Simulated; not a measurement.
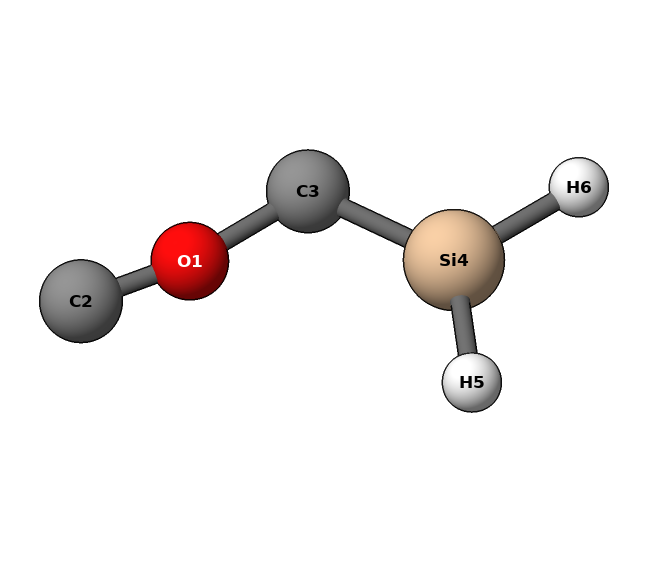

The questions are on Mulliken charges. The geometry was computed by an optimisation with PBE0-D4/def2-TZVP. No frequency run is at hand to confirm it as a minimum. Properties computed with RKS PBE0-D4/def2-TZVP.

**Which atom carries the highest charge (most positive or least negative)?**

O1 (0.22 e).

**And the lowest?**

C3 (−0.35 e).

Give the Mulliken charges atom by atom.

```tsv
atom	value (e)
O1	0.22
C2	−0.03
C3	−0.35
Si4	0.13
H5	0.00
H6	0.03
```

Mulliken values depend strongly on the basis set and can even reverse the polarity of a bond.

Time and hardware: the PBE0-D4/def2-TZVP run behind this (6 atoms in its input) took 22 s of wall time on 2 threads of Arm Neoverse V1. The host was shared, and the program was a development build.
